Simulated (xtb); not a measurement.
# C2H8AlN (SMILES C[CH](N)[AlH2]), step by step

Wanted: an optimisation with harmonic vibrations (singlet C2H8AlN, GFN1-xTB), then an optimisation with harmonic vibrations (singlet AlH2SF, GFN1-xTB), then an optimisation with harmonic vibrations (singlet C2H10Al2FNS, GFN1-xTB) of C2H8AlN and its partners. 

Program for the calculation: xtb 6.7.1 later snapshot.

### 1 The structure to begin with

C2H8AlN: 12 atoms, total charge 0, spin state singlet. SMILES: `C[CH](N)[AlH2]`. Geometry: a rough force-field guess. This is one conformer, not always the lowest. The run starts from this shape.

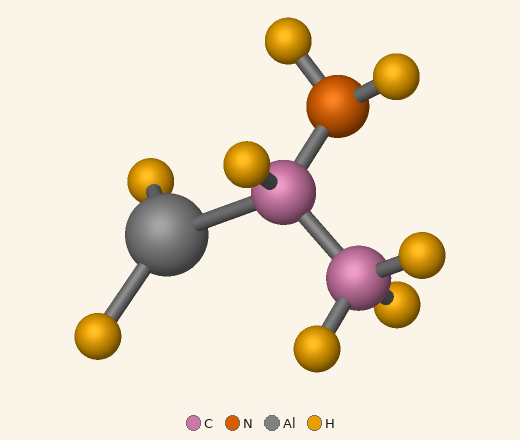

Viewed from a chosen angle; carbon pink, nitrogen orange, aluminium grey, hydrogen amber.

### 2 An optimisation with harmonic vibrations at GFN1-xTB (run 1)

Input file mol.xyz:

```xyz
12
start
C     -1.123800     0.590800     0.452600
C      0.214400     0.301700    -0.101500
N      1.129600     0.134900     0.987900
Al     0.218500    -1.366700    -1.204800
H     -1.889300     0.755600    -0.414200
H     -1.139500     1.602000     1.013200
H     -1.505900    -0.171300     1.115700
H      0.596800     1.148000    -0.770300
H      2.117200    -0.009100     0.638000
H      1.226500     1.038700     1.548100
H     -0.821600    -1.450600    -2.456800
H      1.054300    -2.629400    -0.774000
```

The run is started by

```sh
xtb mol.xyz --chrg 0 --ohess tight --gfn 1 | tee mol.out
```

Output:

```text
* xtb version 6.7.1
[...]
          :  # basis functions                  38          :
[...]
          :  # electrons                        24          :
[...]
          :  Hamiltonian                  GFN1-xTB          :
[...]
          :  net charge                          0          :
          :  unpaired electrons                  0          :
[...]
   *** convergence criteria satisfied after 9 iterations ***
[...]
   *** GEOMETRY OPTIMIZATION CONVERGED AFTER 31 ITERATIONS ***
[...]
   *** convergence criteria satisfied after 3 iterations ***
[...]
         ::                     SUMMARY                     ::
         :::::::::::::::::::::::::::::::::::::::::::::::::::::
         :: total energy             -12.998014431673 Eh    ::
         :: gradient norm              0.000090579314 Eh/a0 ::
         :: HOMO-LUMO gap              4.992637971088 eV    ::
         ::.................................................::
         :: SCC energy               -13.126101825557 Eh    ::
         :: -> electrostatic           0.022322202629 Eh    ::
         :: repulsion energy           0.131601355152 Eh    ::
         :: dispersion energy         -0.003513961268 Eh    ::
         :: halogen bond corr.         0.000000000000 Eh    ::
         :: add. restraining           0.000000000000 Eh    ::
         :: total charge               0.000000000000 e     ::
         :::::::::::::::::::::::::::::::::::::::::::::::::::::
[...]
        12        2.0000           -0.3849476             -10.4750 (HOMO)
        13                         -0.2014715              -5.4823 (LUMO)
[...]
          | TOTAL ENERGY              -12.998014431673 Eh   |
          | TOTAL ENTHALPY            -12.898927426252 Eh   |
          | TOTAL FREE ENERGY         -12.937953631259 Eh   |
          | GRADIENT NORM               0.000090578810 Eh/α |
[...]
```

Standard error:

```text
normal termination of xtb
```

It also wrote vibspectrum:

```text
$vibrational spectrum
#  mode     symmetry     wave number   IR intensity    selection rules
#                         cm**(-1)      (km*mol⁻¹)        IR
     1                      -0.00         0.00000          -
     2                      -0.00         0.00000          -
     3                      -0.00         0.00000          -
     4                      -0.00         0.00000          -
     5                       0.00         0.00000          -
     6                       0.00         0.00000          -
     7        a             53.92         0.48567         YES
     8        a            113.07         1.65403         YES
     9        a            173.00         6.57174         YES
    10        a            206.42        89.28191         YES
    11        a            227.97        10.17055         YES
    12        a            360.76        24.43397         YES
    13        a            465.61       186.31981         YES
    14        a            484.93       280.01457         YES
    15        a            562.80       178.16647         YES
    16        a            742.64       647.98329         YES
    17        a            896.37         3.35679         YES
    18        a            949.39       100.86678         YES
    19        a            955.11        24.77539         YES
    20        a           1013.18        11.18589         YES
    21        a           1084.14        40.57591         YES
    22        a           1185.63        73.50182         YES
    23        a           1235.47        63.69837         YES
    24        a           1301.44         8.72170         YES
    25        a           1381.97         9.72213         YES
    26        a           1465.87         2.11269         YES
    27        a           1477.82         7.82096         YES
    28        a           1564.48        31.57097         YES
    29        a           1581.04       827.17464         YES
    30        a           1666.70       721.67091         YES
    31        a           2840.54        75.45219         YES
    32        a           2977.50        22.89510         YES
    33        a           3013.02        37.37873         YES
    34        a           3015.73        35.75725         YES
    35        a           3372.25         6.37836         YES
    36        a           3448.01        12.41227         YES
$end
```

It also wrote xtbopt.xyz:

```text
12
 energy: -12.998014431673 gnorm: 0.000090579314 xtb: 6.7.1
C           -1.14511924801136        0.66862401653413        0.47321466788269
C            0.20202538823682        0.34523200634518       -0.19264749736922
N            1.19825785123178        0.06270194142104        0.87730357743860
Al           0.17964644489111       -1.37471306103679       -1.20042103078978
H           -1.91346017741218        0.83536393954468       -0.28900067782051
H           -1.07076896338874        1.57157075342412        1.08681479503361
H           -1.47194852342942       -0.15514693512702        1.11500452931409
H            0.52132829197523        1.25513811631003       -0.73686604868038
H            2.12232397502557        0.17387154994047        0.46424267770464
H            1.11662458074628        0.77954055284642        1.59173319999869
H           -0.54009583638680       -1.59952657696473       -2.59389856183894
H            0.87838604478039       -2.61805664828894       -0.56157980366142
```

Run time: 0.57 s. Hardware: 1 thread of Arm Neoverse V2, shared host.

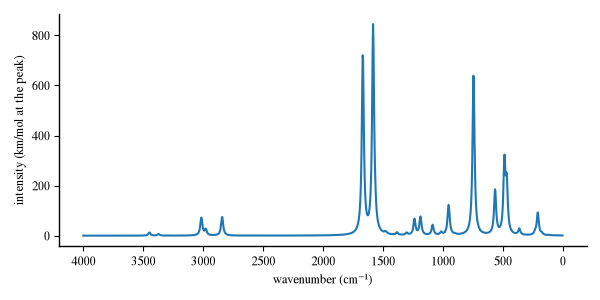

Harmonic infrared spectrum, unscaled, lines broadened by 10 cm⁻¹.

### 3 AlH2SF: an optimisation with harmonic vibrations at GFN1-xTB (run 2)

Input file mol.xyz:

```xyz
5
AlFH2S
F     -1.20350    -1.53580     0.87750
Al    -0.51390    -0.30910     0.02480
S      1.53610     0.18260     0.53350
H     -1.34110     0.43040    -1.08520
H      1.57230     1.15820    -0.39210
```

The run is started by

```sh
xtb --gfn 1 --ohess tight --parallel 1 -- mol.xyz > run.log 2> xtb.err
```

Output:

```text
* xtb version 6.7.1
[...]
          :  # basis functions                  28          :
[...]
          :  # electrons                        18          :
[...]
          :  Hamiltonian                  GFN1-xTB          :
[...]
          :  net charge                          0          :
          :  unpaired electrons                  0          :
[...]
   *** convergence criteria satisfied after 8 iterations ***
[...]
   *** GEOMETRY OPTIMIZATION CONVERGED AFTER 9 ITERATIONS ***
[...]
   *** convergence criteria satisfied after 3 iterations ***
[...]
         ::                     SUMMARY                     ::
         :::::::::::::::::::::::::::::::::::::::::::::::::::::
         :: total energy             -11.326312714921 Eh    ::
         :: gradient norm              0.000153482408 Eh/a0 ::
         :: HOMO-LUMO gap              5.681576782274 eV    ::
         ::.................................................::
         :: SCC energy               -11.362972222184 Eh    ::
         :: -> electrostatic           0.033849369572 Eh    ::
         :: repulsion energy           0.037754503545 Eh    ::
         :: dispersion energy         -0.001094996283 Eh    ::
         :: halogen bond corr.         0.000000000000 Eh    ::
         :: add. restraining           0.000000000000 Eh    ::
         :: total charge               0.000000000000 e     ::
         :::::::::::::::::::::::::::::::::::::::::::::::::::::
[...]
         9        2.0000           -0.4437488             -12.0750 (HOMO)
        10                         -0.2349547              -6.3934 (LUMO)
[...]
          | TOTAL ENERGY              -11.326312714921 Eh   |
          | TOTAL ENTHALPY            -11.303146046134 Eh   |
          | TOTAL FREE ENERGY         -11.336875983747 Eh   |
          | GRADIENT NORM               0.000153482386 Eh/α |
[...]
```

Standard error:

```text
normal termination of xtb
```

It also wrote vibspectrum:

```text
$vibrational spectrum
#  mode     symmetry     wave number   IR intensity    selection rules
#                         cm**(-1)      (km*mol⁻¹)        IR
     1                      -0.00         0.00000          -
     2                      -0.00         0.00000          -
     3                       0.00         0.00000          -
     4                       0.00         0.00000          -
     5                       0.00         0.00000          -
     6                       0.00         0.00000          -
     7        a            178.38        17.20413         YES
     8        a            197.92        27.44858         YES
     9        a            387.17       169.52407         YES
    10        a            507.73        19.01651         YES
    11        a            590.86       143.19557         YES
    12        a            614.79       162.66462         YES
    13        a            682.27       195.29181         YES
    14        a           1820.81       552.28960         YES
    15        a           2592.67       197.84723         YES
$end
```

It also wrote xtbopt.xyz:

```text
5
 energy: -11.326312714921 gnorm: 0.000153482408 xtb: 6.7.1
F           -1.13393893168689       -1.46958191395280        0.84805176697671
Al          -0.52618303544854       -0.23020128978518       -0.05937080845968
S            1.47819908449504        0.16367149373886        0.52383615555966
H           -1.52631036491937        0.30354700217282       -1.05096058525465
H            1.75813271680420        1.15886437412122       -0.30305657437482
```

It took 0.11 s on 1 thread of Arm Neoverse V2, shared host.

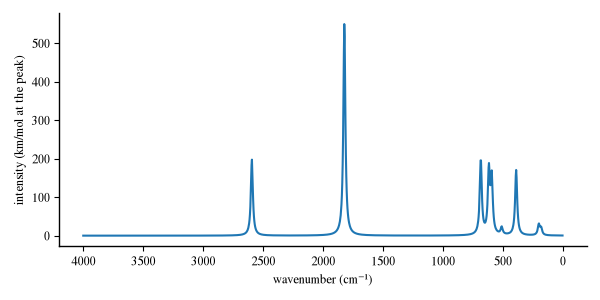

Harmonic infrared spectrum, unscaled, lines broadened by 10 cm⁻¹.

### 4 C2H10Al2FNS: an optimisation with harmonic vibrations at GFN1-xTB (run 3)

Input file .CHRG:

```
0
```

Input file .UHF:

```
0
```

Input file start.xyz:

```xyz
17

C     -1.13023     0.59542     0.44978
C      0.20797     0.30632    -0.10433
N      1.12317     0.13952     0.98507
Al     0.21207    -1.36208    -1.20763
H     -1.89573     0.76022    -0.41702
H     -1.14593     1.60662     1.01038
H     -1.51233    -0.16668     1.11287
H      0.59037     1.15262    -0.77312
H      2.11077    -0.00448     0.63517
H      1.22007     1.04332     1.54528
H     -0.82803    -1.44598    -2.45962
H      1.04787    -2.62478    -0.77683
F      4.14190    -4.48347    -3.50423
Al     3.45770    -5.69231    -2.62218
S      2.46910    -5.10153    -0.78460
H      3.54589    -7.17459    -3.13041
H      2.13011    -6.37466    -0.51246
```

The run is started by

```sh
xtb --gfn 1 --ohess tight --parallel 1 -- start.xyz > out.txt
```

Output:

```text
* xtb version 6.7.1
[...]
          :  # basis functions                  66          :
[...]
          :  # electrons                        42          :
[...]
          :  Hamiltonian                  GFN1-xTB          :
[...]
          :  net charge                          0          :
          :  unpaired electrons                  0          :
[...]
   *** convergence criteria satisfied after 10 iterations ***
[...]
   *** GEOMETRY OPTIMIZATION CONVERGED AFTER 165 ITERATIONS ***
[...]
   *** convergence criteria satisfied after 3 iterations ***
[...]
         ::                     SUMMARY                     ::
         :::::::::::::::::::::::::::::::::::::::::::::::::::::
         :: total energy             -24.408360458915 Eh    ::
         :: gradient norm              0.000137459841 Eh/a0 ::
         :: HOMO-LUMO gap              5.520014835127 eV    ::
         ::.................................................::
         :: SCC energy               -24.565417224407 Eh    ::
         :: -> electrostatic           0.053517876783 Eh    ::
         :: repulsion energy           0.165098772150 Eh    ::
         :: dispersion energy         -0.008042006658 Eh    ::
         :: halogen bond corr.         0.000000000000 Eh    ::
         :: add. restraining           0.000000000000 Eh    ::
         :: total charge              -0.000000000000 e     ::
         :::::::::::::::::::::::::::::::::::::::::::::::::::::
[...]
        21        2.0000           -0.3991410             -10.8612 (HOMO)
        22                         -0.1962842              -5.3412 (LUMO)
[...]
          | TOTAL ENERGY              -24.408360458915 Eh   |
          | TOTAL ENTHALPY            -24.282501564120 Eh   |
          | TOTAL FREE ENERGY         -24.332489735819 Eh   |
          | GRADIENT NORM               0.000137477678 Eh/α |
[...]
```

Standard error:

```text
normal termination of xtb
```

Wall time 3.9 s (1 thread of Arm Neoverse V2, shared host).

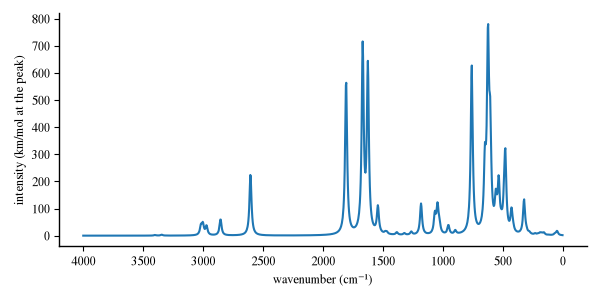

Harmonic infrared spectrum, unscaled, lines broadened by 10 cm⁻¹.

### 5 What came out

```
                                    quantity          value
    run 1, GFN1-xTB: total energy at the end   -12.99801 Eh
              run 1, GFN1-xTB: dipole moment         3.16 D
                run 1, GFN1-xTB: HOMO energy      -10.47 eV
                run 1, GFN1-xTB: LUMO energy       -5.48 eV
              run 1, GFN1-xTB: HOMO–LUMO gap        4.99 eV
          run 1, GFN1-xTB: dispersion energy   -9.23 kJ/mol
 run 1, GFN1-xTB: lowest harmonic wavenumber        54 cm⁻¹
run 1, GFN1-xTB: highest harmonic wavenumber      3448 cm⁻¹
          run 1, GFN1-xTB: zero-point energy   238.2 kJ/mol
             AlH2SF: total energy at the end   -11.32631 Eh
                       AlH2SF: dipole moment         3.81 D
                         AlH2SF: HOMO energy      -12.07 eV
                         AlH2SF: LUMO energy       -6.39 eV
                       AlH2SF: HOMO–LUMO gap        5.68 eV
                   AlH2SF: dispersion energy   -2.87 kJ/mol
          AlH2SF: lowest harmonic wavenumber       178 cm⁻¹
         AlH2SF: highest harmonic wavenumber      2593 cm⁻¹
                   AlH2SF: zero-point energy    45.3 kJ/mol
        C2H10Al2FNS: total energy at the end   -24.40836 Eh
                  C2H10Al2FNS: dipole moment         4.48 D
                    C2H10Al2FNS: HOMO energy      -10.86 eV
                    C2H10Al2FNS: LUMO energy       -5.34 eV
                  C2H10Al2FNS: HOMO–LUMO gap        5.52 eV
              C2H10Al2FNS: dispersion energy  -21.11 kJ/mol
     C2H10Al2FNS: lowest harmonic wavenumber        46 cm⁻¹
    C2H10Al2FNS: highest harmonic wavenumber      3400 cm⁻¹
```

All 30 modes (run 1, GFN1-xTB) are real, so the shape is a minimum at this level. All 9 modes (AlH2SF) are real, so the shape is a minimum at this level. All 45 modes (C2H10Al2FNS) are real, so the shape is a minimum at this level. Mulliken charges (C2H10Al2FNS) run from -0.39 on F13 to +0.48 on Al14.
